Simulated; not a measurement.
**The 1T-PbCl2 bilayer (AA) between two gates**

Aim: screening and gap of the neutral 1T-PbCl2 bilayer (AA) between oppositely charged gates.

Main program and level: unnamed code; plane-wave DFT, LDA, built-in PAW, in the first sound run; inputs show where later runs differ.

### 1. The starting structure

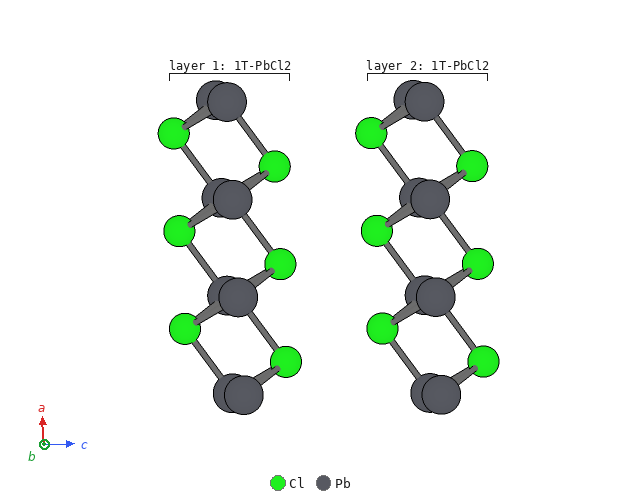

Start, viewed from the side, with the c axis across the page; chlorine green, lead dark grey. 3×1×1 cells are drawn. Some periodic images of atoms are drawn too.

The cell holds 6 atoms: 4 Cl and 2 Pb. Its edges and angles: a = 3.375 Å, b = 3.375 Å, c = 48.789 Å, α = 90.0°, β = 90.0°, γ = 120.0°. Regions: layer 1: 1T-PbCl2, 3 atoms (2 Cl and 1 Pb); layer 2: 1T-PbCl2, 3 atoms (2 Cl and 1 Pb). Vacuum lies along c.

### 2. Relaxing the slab

The starting cell is a guess, so the in-plane lattice and the atoms are relaxed first, with the slab cut off from its images along the normal.

input.yaml reads:

```yaml
crystal:
  lattice:
    - [3.374642, 0.0, 0.0]
    - [-1.687321, 2.9225257007, 0.0]
    - [0.0, 0.0, 48.7886225744]
  atoms:
    - { symbol: Cl, position: [0.6666666667, 0.3333333333, 0.4089068096] }
    - { symbol: Pb, position: [0.0, 0.0, 0.4385685538] }
    - { symbol: Cl, position: [0.3333333333, 0.6666666667, 0.468230298] }
    - { symbol: Cl, position: [0.6666666667, 0.3333333333, 0.531769702] }
    - { symbol: Pb, position: [0.0, 0.0, 0.5614314462] }
    - { symbol: Cl, position: [0.3333333333, 0.6666666667, 0.5910931904] }
  periodic: [true, true, false]
kpoints:
  mp_grid: { grid: [12, 12, 1] }
hamiltonian:
  xc: lda
scf:
  occupations: { method: fermi_dirac, width: 0.05 }
  convergence: { dr2_threshold: 1.0e-09 }
relax:
  f_tol: 0.004
  max_steps: 90
  cell: {}
output:
  write_potential: true
  write_density: true
  volumetric_format: npy
```

The run is started by

```bash
> dft run input.yaml --threads 4 --pin off --max-ram 6144MiB --backend cpu --events-out ev --progress --plain --runs-dir out
```

Numbers of over 12 decimals in the logs are rounded to 6 here.

The program printed:

```text
Warning: relax.cell: scf.convergence.dr2_threshold = 1e-9 eV is looser than the 1.68170832074e-10 eV advised for a relaxation that steers and ends on the stress (1e-10 eV for each atom of the cell: 6, times the square of relax.cell.stress_2d_tol = 0.05 N/m over 18.9 Å (the atoms' height at the walk's start and 5 Å past either face), 2.647e-2 GPa, over a crystal's default 0.05). What an SCF threshold leaves in a stress goes as its square root, and in the free energy as the threshold itself, and one threshold admits the most on a small cell: [figures from the program's tests cut] Set scf.convergence.dr2_threshold to 1.68170832074e-10 eV or tighter. [rest of the remark cut]
Engine: dft, aarch64-unknown-linux-gnu
Pseudopotentials: kind: paw
Pseudopotential: Cl, paw, valence charge 7, recommended cutoff 420 eV (normal), Cl.paw
Pseudopotential: Pb, paw, valence charge 14, recommended cutoff 420 eV (normal), Pb.paw
Functional definition: SPW92
  exchange = slater_x
  correlation = pw_c
Crystal: 6 atoms, lattice volume = 481.177 Å³
Basis set: ecut = 420 eV, 9463 PW (Γ)
Bands: 34, of which v1, the nominal top of the filled ones, is band 28 counted from 1 (27 counted from 0)
Symmetry: 12 space group operations
Space group: P-3m1 (ITA 164), of the structure as read, at distance tolerance 7.8e-5 Å
k-points: 19 of 144
Non-local potential: Cl, projectors of the file, l = 0: 2, l = 1: 2, l = 2: 2
Non-local potential: Pb, projectors of the file, l = 0: 2, l = 1: 2, l = 2: 2, l = 3: 2
PAW form: soft (Blöchl's): semilocal exchange-correlation on the pseudo side does not see the compensation charge
PAW frozen core: Cl, regenerated for the run's functional, and the local potential with it (the file was generated under x = pbe(κ = 0.804, μ = 0.219515), c = pbe(β = 0.066725))
PAW frozen core: Pb, regenerated for the run's functional, and the local potential with it (the file was generated under x = pbe(κ = 0.804, μ = 0.219515), c = pbe(β = 0.066725))
PAW one-centre angular grid: Cl, 110 points (default); XC on 64 Gauss nodes
PAW one-centre angular grid: Pb, 590 points (default); XC on 64 Gauss nodes
Initial density: superposition of atomic densities (neutral atoms: chi_scale 0, normalization atom), corrected by the library's trained network
Initial wavefunctions: pseudopotential atomic-orbital guess
Functional: x = slater, c = lda
SCF iter   1: F=—  HF=-27378.172875 eV  |F-HF|=—  |Δ(HF+E_count)|=         —  Δρ=4.94e-3  dr2=1.55e-1  ethr=1.77e-3  ⟨swp⟩=24.9  Hψ=6917  notcnv=0
preconditioner: auto → Resta (q_TF=auto, 1.906 Å⁻¹)  ε∞=1.7  [insulator: Δε(μ)=1.677 eV  Ē_g=15.471 eV  σ=0.050 eV  W_gap=1.00  n_scr=28 (ndim 8)  ℏωp=12.7 eV  f_vac=0.744  D(μ)=0.00/eV (n_scr^D=0)  ε∞_Penn≈1.7  vacuum switching on, ρ_ref=1.7e-2 e/Å³]
SCF iter   2: F=—  HF=-27378.145250 eV  |F-HF|=—  |Δ(HF+E_count)|=   2.76e-2  Δρ=2.77e-3  dr2=6.57e-2  ethr=2.77e-4  ⟨swp⟩=5.0  Hψ=1808  notcnv=0  defer=28
SCF iter   3: F=—  HF=-27378.147389 eV  |F-HF|=—  |Δ(HF+E_count)|=   2.14e-3  Δρ=1.90e-3  dr2=8.04e-2  ethr=1.17e-4  ⟨swp⟩=5.1  Hψ=1596  notcnv=0  defer=28
SCF iter   4: F=—  HF=-27378.138550 eV  |F-HF|=—  |Δ(HF+E_count)|=   8.84e-3  Δρ=7.86e-4  dr2=4.17e-3  ethr=1.17e-4  ⟨swp⟩=3.8  Hψ=1181  notcnv=0  defer=28
SCF iter   5: F=—  HF=-27378.138478 eV  |F-HF|=—  |Δ(HF+E_count)|=   7.24e-5  Δρ=1.51e-4  dr2=2.13e-4  ethr=7.44e-6  ⟨swp⟩=3.4  Hψ=1296  notcnv=0  defer=28
SCF iter   6: F=—  HF=-27378.138491 eV  |F-HF|=—  |Δ(HF+E_count)|=   1.30e-5  Δρ=3.76e-5  dr2=1.05e-5  ethr=3.80e-7  ⟨swp⟩=3.4  Hψ=1471  notcnv=0  defer=28
SCF iter   7: F=—  HF=-27378.138490 eV  |F-HF|=—  |Δ(HF+E_count)|=   5.69e-7  Δρ=1.31e-5  dr2=9.79e-7  ethr=1.88e-8  ⟨swp⟩=3.5  Hψ=1508  notcnv=0  defer=28
SCF iter   8: F=—  HF=-27378.138371 eV  |F-HF|=—  |Δ(HF+E_count)|=   1.20e-4  Δρ=2.63e-6  dr2=4.13e-8  ethr=1.75e-9  ⟨swp⟩=3.5  Hψ=1456  notcnv=0  defer=28
SCF iter   9: F=—  HF=-27378.138371 eV  |F-HF|=—  |Δ(HF+E_count)|=   1.62e-8  Δρ=6.55e-7  dr2=2.06e-9  ethr=7.37e-11  ⟨swp⟩=3.3  Hψ=1615  notcnv=0  defer=28
SCF iter  10: F=-27378.138371 eV  HF=-27378.138371 eV  |F-HF|=2.22e-10  |Δ(HF+E_count)|=  6.91e-11  Δρ=1.21e-7  dr2=6.65e-11  ethr=1.79e-12  ⟨swp⟩=13.7  Hψ=6304  notcnv=0
SCF 1 converged in 10 iterations: F = -27378.138371 eV  dr2 = 6.65e-11
  greatest PAW one-centre occupation: 0.986 electrons in one spin orbital (limit 2), on the Pb atom at site 4 (counted from 0), in its partial waves of l = 2
relax step   1: F+E_penalty+E_count = -27378.13837052 eV  Δ(F+E_penalty+E_count) = +0.000e0 eV  max|allowed force component| = 6.731e0 eV/Å  Δτ_max = 0.0000 Å  P = +71.538 N/m  Ω = 481.177 Å³  fix = [c, alpha, beta]  reactions: c +0.000 N/m  (10 SCF iters, accepted)
Crystal: 6 atoms, lattice volume = 504.202 Å³
Basis set: ecut = 420 eV, 9751 PW (Γ)
Initial density: handed on by an earlier stage of this run
Initial wavefunctions: those handed on with the density
iter 1 solved again at ethr=6.18e-4 eV; its pass at ethr=3.10e-3 eV (dr2=3.46e-1 eV) is discarded
SCF iter   1: F=—  HF=-27383.542060 eV  |F-HF|=—  |Δ(HF+E_count)|=         —  Δρ=5.02e-3  dr2=3.45e-1  ethr=6.18e-4  ⟨swp⟩=2.2  Hψ=5465  notcnv=0
preconditioner: auto → Resta (q_TF=auto, 1.892 Å⁻¹)  ε∞=1.7  [insulator: Δε(μ)=2.173 eV  Ē_g=14.602 eV  σ=0.050 eV  W_gap=1.00  n_scr=28 (ndim 8)  ℏωp=12.4 eV  f_vac=0.738  D(μ)=0.00/eV (n_scr^D=0)  ε∞_Penn≈1.7  vacuum switching on, ρ_ref=1.5e-2 e/Å³]
SCF iter   2: F=—  HF=-27383.455458 eV  |F-HF|=—  |Δ(HF+E_count)|=   8.66e-2  Δρ=1.85e-3  dr2=2.95e-2  ethr=6.16e-4  ⟨swp⟩=4.3  Hψ=1421  notcnv=0  defer=3
SCF iter   3: F=—  HF=-27383.449977 eV  |F-HF|=—  |Δ(HF+E_count)|=   5.48e-3  Δρ=9.38e-4  dr2=4.88e-3  ethr=5.26e-5  ⟨swp⟩=3.3  Hψ=1580  notcnv=0  defer=7
SCF iter   4: F=—  HF=-27383.450248 eV  |F-HF|=—  |Δ(HF+E_count)|=   2.71e-4  Δρ=5.69e-4  dr2=8.63e-3  ethr=8.72e-6  ⟨swp⟩=3.5  Hψ=1517  notcnv=0  defer=7
SCF iter   5: F=—  HF=-27383.449203 eV  |F-HF|=—  |Δ(HF+E_count)|=   1.05e-3  Δρ=1.29e-4  dr2=6.85e-5  ethr=8.72e-6  ⟨swp⟩=3.1  Hψ=1086  notcnv=0  defer=7
SCF iter   6: F=—  HF=-27383.449216 eV  |F-HF|=—  |Δ(HF+E_count)|=   1.38e-5  Δρ=4.31e-5  dr2=8.42e-6  ethr=1.22e-7  ⟨swp⟩=3.6  Hψ=1713  notcnv=0  defer=8
SCF iter   7: F=—  HF=-27383.449212 eV  |F-HF|=—  |Δ(HF+E_count)|=   4.06e-6  Δρ=1.20e-5  dr2=6.68e-7  ethr=1.50e-8  ⟨swp⟩=2.9  Hψ=1487  notcnv=0  defer=8
SCF iter   8: F=—  HF=-27383.449096 eV  |F-HF|=—  |Δ(HF+E_count)|=   1.16e-4  Δρ=2.96e-6  dr2=3.27e-8  ethr=1.19e-9  ⟨swp⟩=3.5  Hψ=1585  notcnv=0  defer=8
[...]
relax step   6: F+E_penalty+E_count = -27386.96679816 eV  Δ(F+E_penalty+E_count) = -8.281e-2 eV  max|allowed force component| = 8.330e-2 eV/Å  Δτ_max = 0.1996 Å  P = -0.532 N/m  Ω = 707.523 Å³  energy of the carried Pulay correction = -5.577e-3 eV  fix = [c, alpha, beta]  reactions: c -0.000 N/m  (10 SCF iters, accepted)
relax step   7: F+E_penalty+E_count = -27386.96987929 eV  Δ(F+E_penalty+E_count) = -3.081e-3 eV  max|allowed force component| = 4.012e-2 eV/Å  Δτ_max = 0.0379 Å  P = -0.200 N/m  Ω = 706.630 Å³  energy of the carried Pulay correction = -5.559e-3 eV  fix = [c, alpha, beta]  reactions: c -0.000 N/m  (9 SCF iters, accepted)
relax step   8: F+E_penalty+E_count = -27386.97066645 eV  Δ(F+E_penalty+E_count) = -7.872e-4 eV  max|allowed force component| = 2.063e-3 eV/Å  Δτ_max = 0.0332 Å  P = -0.000 N/m  Ω = 707.398 Å³  energy of the carried Pulay correction = -5.575e-3 eV  fix = [c, alpha, beta]  reactions: c -0.000 N/m  (8 SCF iters, accepted)
relax step   9: F+E_penalty+E_count = -27387.07237340 eV  Δ(F+E_penalty+E_count) = -1.017e-1 eV  max|allowed force component| = 1.127e-3 eV/Å  Δτ_max = 0.0000 Å  P = +1.571 N/m  Ω = 707.398 Å³  fix = [c, alpha, beta]  reactions: c +0.000 N/m  stress off target by 1.57e0 N/m on what of the cell is left free  SCF on the basis re-selected at this cell (its energy is not comparable with the rows above)  (8 SCF iters)
relax step  10: F+E_penalty+E_count = -27387.11226212 eV  Δ(F+E_penalty+E_count) = -3.989e-2 eV  max|allowed force component| = 2.607e-3 eV/Å  Δτ_max = 0.1274 Å  P = +0.634 N/m  Ω = 736.043 Å³  energy of the carried Pulay correction = -4.737e-4 eV  fix = [c, alpha, beta]  reactions: c +0.000 N/m  (9 SCF iters, accepted)
relax step  11: F+E_penalty+E_count = -27387.11365011 eV  Δ(F+E_penalty+E_count) = -1.388e-3 eV  max|allowed force component| = 6.285e-2 eV/Å  Δτ_max = 0.0970 Å  P = +0.047 N/m  Ω = 755.231 Å³  energy of the carried Pulay correction = -8.535e-4 eV  fix = [c, alpha, beta]  reactions: c +0.000 N/m  (9 SCF iters, accepted)
relax step  12: F+E_penalty+E_count = -27387.12086744 eV  Δ(F+E_penalty+E_count) = -7.217e-3 eV  max|allowed force component| = 1.041e-2 eV/Å  Δτ_max = 0.1125 Å  P = -0.054 N/m  Ω = 757.925 Å³  energy of the carried Pulay correction = -9.112e-4 eV  fix = [c, alpha, beta]  reactions: c -0.000 N/m  (10 SCF iters, accepted)
relax step  13: F+E_penalty+E_count = -27387.12091591 eV  Δ(F+E_penalty+E_count) = -4.847e-5 eV  max|allowed force component| = 1.972e-3 eV/Å  Δτ_max = 0.0085 Å  P = -0.005 N/m  Ω = 758.180 Å³  energy of the carried Pulay correction = -9.168e-4 eV  fix = [c, alpha, beta]  reactions: c -0.000 N/m  (8 SCF iters, accepted)
iter 1 solved again at ethr=3.28e-7 eV; its pass at ethr=3.10e-3 eV (dr2=1.84e-4 eV) is discarded
SCF iter   1: F=—  HF=-27387.121930 eV  |F-HF|=—  |Δ(HF+E_count)|=         —  Δρ=3.62e-5  dr2=1.66e-6  ethr=3.28e-7  ⟨swp⟩=5.2  Hψ=7178  notcnv=0
SCF iter   2: F=—  HF=-27387.121692 eV  |F-HF|=—  |Δ(HF+E_count)|=   2.38e-4  Δρ=1.68e-5  dr2=2.89e-7  ethr=2.96e-9  ⟨swp⟩=3.5  Hψ=1606  notcnv=0
SCF iter   3: F=—  HF=-27387.121738 eV  |F-HF|=—  |Δ(HF+E_count)|=   4.62e-5  Δρ=3.54e-6  dr2=3.01e-8  ethr=5.16e-10  ⟨swp⟩=2.6  Hψ=1073  notcnv=0
SCF iter   4: F=—  HF=-27387.121743 eV  |F-HF|=—  |Δ(HF+E_count)|=   4.89e-6  Δρ=7.66e-7  dr2=8.75e-9  ethr=5.38e-11  ⟨swp⟩=3.6  Hψ=1422  notcnv=0
SCF iter   5: F=—  HF=-27387.121743 eV  |F-HF|=—  |Δ(HF+E_count)|=   3.88e-7  Δρ=2.68e-7  dr2=2.22e-9  ethr=1.56e-11  ⟨swp⟩=3.1  Hψ=1212  notcnv=0
SCF iter   6: F=-27387.121743 eV  HF=-27387.121743 eV  |F-HF|=2.40e-10  |Δ(HF+E_count)|=   1.29e-8  Δρ=7.65e-8  dr2=5.19e-11  ethr=1.79e-12  ⟨swp⟩=13.9  Hψ=5330  notcnv=0
SCF 14 converged in 6 iterations: F = -27387.121743 eV  dr2 = 5.19e-11
relax step  14: F+E_penalty+E_count = -27387.12174316 eV  Δ(F+E_penalty+E_count) = -8.272e-4 eV  max|allowed force component| = 1.988e-3 eV/Å  Δτ_max = 0.0000 Å  P = -0.008 N/m  Ω = 758.180 Å³  fix = [c, alpha, beta]  reactions: c -0.000 N/m  stress off target by 7.76e-3 N/m on what of the cell is left free  SCF on the basis re-selected at this cell (its energy is not comparable with the rows above)  (6 SCF iters)
basis re-selected at this cell: Δ(F+E_penalty+E_count) = -8.272e-4 eV, ΔP = -0.003 N/m vs the last step (what re-selecting the basis moved, of the pressure what is left beyond the Pulay correction that the steps carried, after the strain that the cell walked since its last selection, with what the two solves' SCF thresholds leave and, on support functions, any second-order correction that the steps lacked; it is no m [...]
WARN: The output density's exchange-correlation potential varies sharply where the density is thin. Do not read a vacuum level from v_tot or v_xc, or from such a field of the output density. On a cell that repeats whose density bears no net charge and no dipole along the vacuum's axis use v_es (v_loc + v_h of the components); under efield.dipole_correction with no amplitude use v_es + v_field, which holds any externa [...]
SCF converged after 6 iterations
Free energy (F): -27387.121743 eV
Harris-Foulkes:  -27387.121743 eV  (|F-HF|=2.40e-10)
Internal energy: -27387.121743 eV  (E = F + TS)
E sigma→0 (E₀):  -27387.121743 eV
Fermi energy:    -5.859551 eV
--- Per-component energies (eV) ---
  E_band       = -893.608663
  E_kinetic    = 1217.050717
  E_local      = -163357.088690  (includes V_loc(G=0)·N_el)
  E_nonlocal   = 829.431470
  E_hartree    = 80911.278536
  E_xc         = -862.196253
  E_vxc        = -752.630467  (∫ρ·V_xc dr)
  E_paw        = -22698.404415  (= ΣΔE_a)
  E_vpaw       = -652.930555  (= ΣTr[D̂ρ^β])
  E_aug_tail   = 0.000493  (compensation charges beyond the density's cutoff)
  E_ewald      = 76572.199859
  E_core_change = 0.606540  (= ΣΔE_core)
  E_smearing   = -0.000000  (= −TS)
  E_closure    = -0.000000  (closes the sum)
  Σ components = -27387.121743   (vs F -27387.121743, Δ=0.00e0)
--- Forces (eV/Å), atoms counted from 1 ---
  atom   1  Cl     0.00000000     0.00000000     0.00149165
  atom   2  Pb     0.00000000    -0.00000000    -0.00023609
  atom   3  Cl     0.00000000    -0.00000000    -0.00198789
  atom   4  Cl     0.00000000     0.00000000     0.00198789
  atom   5  Pb     0.00000000     0.00000000     0.00023609
  atom   6  Cl     0.00000000    -0.00000000    -0.00149165
  max |Σ_I F_I| component: 1.11e-16 eV/Å
--- 2D stress c σ (N/m, compression-positive) ---
       -0.007764       0.000000       0.000000
       -0.000000      -0.007764       0.000000
        0.000000       0.000000      -0.000000
  P = ½ c Tr σ = -0.0078 N/m
--- Band table (eV; the first three rows and the last of 19) ---
  k-point 0: bands = [... 24 lower, -8.7119, -8.5025, -8.2121, -7.6012, -4.6125, -4.4290, -2.6597, -2.6597, ... 2 higher]
  k-point 1: bands = [... 24 lower, -8.6718, -8.4493, -8.0096, -7.6064, -4.4269, -4.2614, -2.7328, -2.6653, ... 2 higher]
  k-point 2: bands = [... 24 lower, -8.6169, -8.3735, -7.7324, -7.5987, -4.0403, -3.8606, -2.9540, -2.6862, ... 2 higher]
  k-point 18: bands = [... 24 lower, -8.4268, -8.4268, -7.5035, -7.1878, -2.4206, -2.4206, -2.1417, -2.1417, ... 2 higher]
--- Relaxed structure (12 steps of the walk, 12 accepted, 2 SCFs on fresh bases) ---
  F+E_penalty+E_count = -27387.12174316 eV   max|allowed force component| = 1.988e-3 eV/Å   (the final SCF, on the basis selected at the relaxed cell)
  cell:  # Å, volume = 758.1801 Å³
    - [4.236055, 0, 0]
    - [-2.118028, 3.668531, 0]
    - [0, 0, 48.7886225744]
  atoms:
    - { symbol: Cl, position: [0.666667, 0.333333, 0.413009] }
    - { symbol: Pb, position: [5.18726914877719e-18, 0, 0.443416] }
    - { symbol: Cl, position: [0.333333, 0.666667, 0.473889] }
    - { symbol: Cl, position: [0.666667, 0.333333, 0.526111] }
    - { symbol: Pb, position: [-5.1872691487771944e-18, 0, 0.556584] }
    - { symbol: Cl, position: [0.333333, 0.666667, 0.586991] }
```

It took 79 s on 4 threads of Arm Neoverse V2, shared host; peak memory 1.3 GiB; 5.1 min of CPU time.

Relaxation path:

```
step  energy less that of the first step (eV)  largest force component (eV/Å)  volume (Å³)
   1                                   0.0000                          6.7308       481.18
   2                                  -5.3107                          3.1688       504.20
   3                                  -7.6438                          1.0732       553.31
   4                                  -8.4190                          0.3250       605.36
   5                                  -8.7456                          0.0279       659.34
   6                                  -8.8284                          0.0833       707.52
   7                                  -8.8315                          0.0401       706.63
   8                                  -8.8323                          0.0021       707.40
  9*                                  -8.9340                          0.0011       707.40
  10                                  -8.9739                          0.0026       736.04
  11                                  -8.9753                          0.0628       755.23
  12                                  -8.9825                          0.0104       757.92
  13                                  -8.9825                          0.0020       758.18
 14*                                  -8.9834                          0.0020       758.18
```

Relaxation steps marked * repeat the geometry before them on a plane-wave basis chosen anew for their cell, so energy and pressure can jump there.

Forces are held to the 12 operations that the run works with; a distortion that breaks them can't arise in this run.

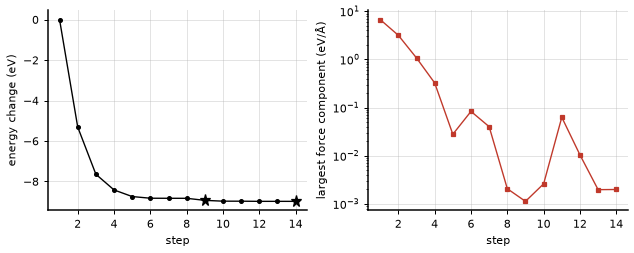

Energy and largest force along the relaxation. Stars mark steps on a basis chosen anew.

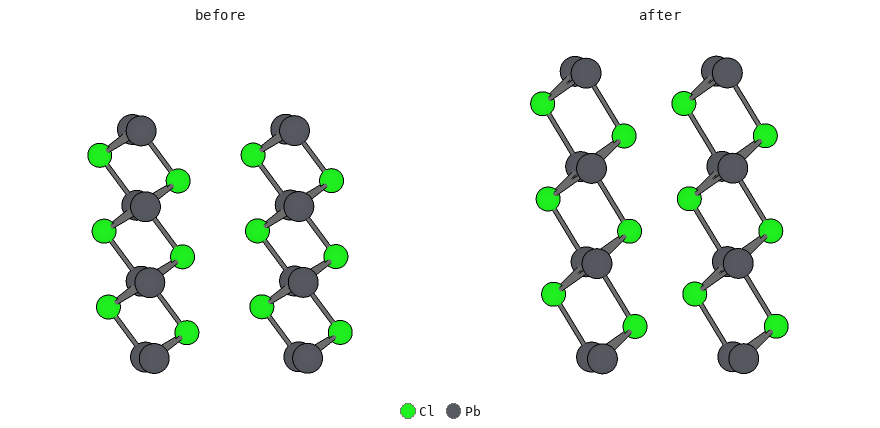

The structure before and after the relaxation, drawn at the same scale.

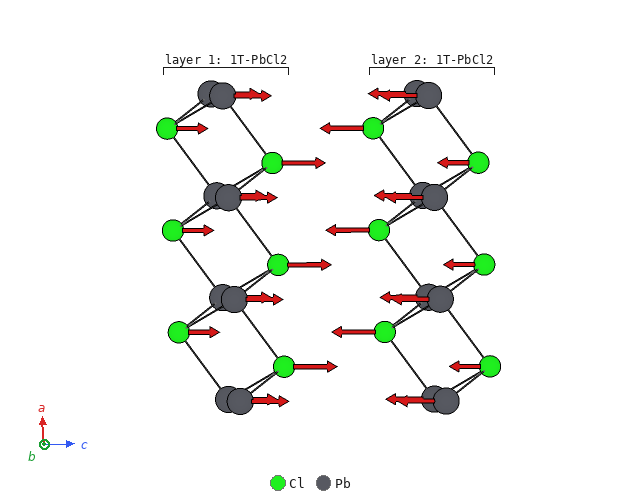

Displacements in the relaxation, exaggerated, measured against the changing cell; the longest in the cell stands for 0.28 Å. 3×1×1 cells are drawn. Some periodic images of atoms are drawn too.

```
cell as run  before  after   change
      a (Å)   3.375  4.236  +25.5 %
      b (Å)   3.375  4.236  +25.5 %
```

The atoms that moved most (Å, along periodic axes as changes of fractional coordinates times the final cell, across vacuum about the mean position):

```
atom     dx     dy      dz  length
 Cl3  0.000  0.000   0.276   0.276
 Cl4  0.000  0.000  -0.276   0.276
 Pb5  0.000  0.000  -0.237   0.237
 Pb2  0.000  0.000   0.237   0.237
 Cl1  0.000  0.000   0.200   0.200
 Cl6  0.000  0.000  -0.200   0.200
```

The relaxed structure:

```xyz
6
Lattice="4.2361 0.0000 0.0000 -2.1180 3.6685 0.0000 0.0000 0.0000 48.7886" Properties=species:S:1:pos:R:3
Cl    2.1180    1.2228   20.1501
Pb    0.0000    0.0000   21.6337
Cl    0.0000    2.4457   23.1204
Cl    2.1180    1.2228   25.6682
Pb    0.0000    0.0000   27.1550
Cl    0.0000    2.4457   28.6385
```

This step gave:

| Quantity | Value |
| --- | --- |
| gap on the k-mesh | 2.575 eV |

The lattice constant a goes from 3.375 to 4.236 Å.

(Part 1 of 3 ends here.)

[Logs are printed without paths, hosts, clocks, repeated set-up lines and the standing remarks that a program may print on its own settings, such as how far it seeks lower states.]

[Hosts, paths, dates, database ids (printed as entryN), source tags and the programs' standing remarks are cut or masked in the printed files.]

[Maps of the electrostatic potential energy from the program leave out the sawtooth potential of an applied field or a dipole correction, so their vacuum need not be flat; planar profiles and work functions include it.]
